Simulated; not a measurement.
**Single-point calculation, with input and output: C4H12Ge**

C4H12Ge, SMILES CC(C)C[GeH3], computed with SVWN5/def2-SVP, RKS.

The geometry was optimised with wB97X-V/def2-SVP.

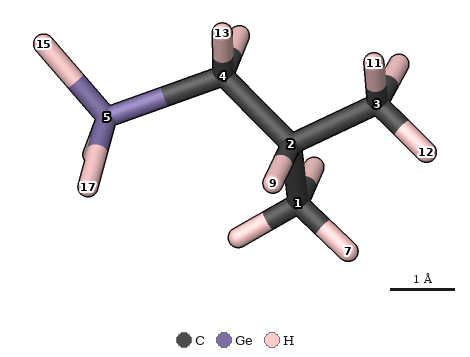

Fig. 1: The input geometry (stick view, seen at a tilt; atoms are numbered from 1 in the order of the input). Sticks mark near contacts.

Input
```yaml
crystal:
  periodic: [false, false, false]
  atoms:
    - {symbol: C, position_ang: [-1.073536, 0.020193, 1.162946]}
    - {symbol: C, position_ang: [0.340262, -0.122455, 0.589120]}
    - {symbol: C, position_ang: [1.031218, -1.367762, 1.156409]}
    - {symbol: C, position_ang: [0.338534, -0.156905, -0.949756]}
    - {symbol: Ge, position_ang: [-0.359292, 1.448009, -1.837826]}
    - {symbol: H, position_ang: [-1.562002, 0.954163, 0.836773]}
    - {symbol: H, position_ang: [-1.055420, 0.023697, 2.265687]}
    - {symbol: H, position_ang: [-1.712735, -0.821433, 0.839937]}
    - {symbol: H, position_ang: [0.925577, 0.762060, 0.908456]}
    - {symbol: H, position_ang: [0.482828, -2.282778, 0.868884]}
    - {symbol: H, position_ang: [2.062903, -1.462134, 0.777673]}
    - {symbol: H, position_ang: [1.076042, -1.335239, 2.258390]}
    - {symbol: H, position_ang: [1.369116, -0.304301, -1.319745]}
    - {symbol: H, position_ang: [-0.242192, -1.029107, -1.305031]}
    - {symbol: H, position_ang: [0.044739, 1.438769, -3.323401]}
    - {symbol: H, position_ang: [-1.894543, 1.527905, -1.757205]}
    - {symbol: H, position_ang: [0.228510, 2.707317, -1.171321]}
basis:
  gaussian:
    orbitals: def2-SVP
total_charge: 0
hamiltonian:
  xc: {name: SVWN5}
```

Machine: 8 threads of Arm Neoverse V1, 24 GiB of memory available, shared host.

Launched with:
```bash
dft run input.yaml --threads 8 --pin off --max-ram 17400MiB --events-out events.jsonl --progress --plain --runs-dir runs
```

The program's output
```
Functional definition: SVWN5
  name "SVWN5"
  exchange = slater_x
  correlation = vwn5_c
1679 factors; their error is unknown
mean field evaluation 1: about -60707.9697 eV, gradient 8.2e1 eV
mean field evaluation 2: about -60672.8631 eV, gradient 1.4e2 eV
mean field evaluation 4: about -60724.2951 eV, gradient 9.7e0 eV
mean field evaluation 8: about -60724.5120 eV, gradient 2.2e-1 eV
mean field evaluation 16: about -60724.4302 eV, gradient 1.4e-4 eV
mean field -60724.43021716 eV, -2231.5816499836 hartree, gradient 4.2e-5 eV, S^2 0.000000; 0 other end points of the search recorded, 0 dependent functions left out
reference -60724.43025506 eV, -2231.5816513762 hartree; 34, 34 occupied and 114, 114 virtual orbitals, 1679 factors
Total energy: -60724.43025506 eV, -2231.5816513762 hartree
```

Key numbers

```csv
quantity,value
outcome,converged
total energy,−2231.581651 hartree
basis functions,148
SCF solution under orbital rotations,stable
wall time,0.62 s (CPU time 3.8 s)
peak memory,0.21 GiB
```
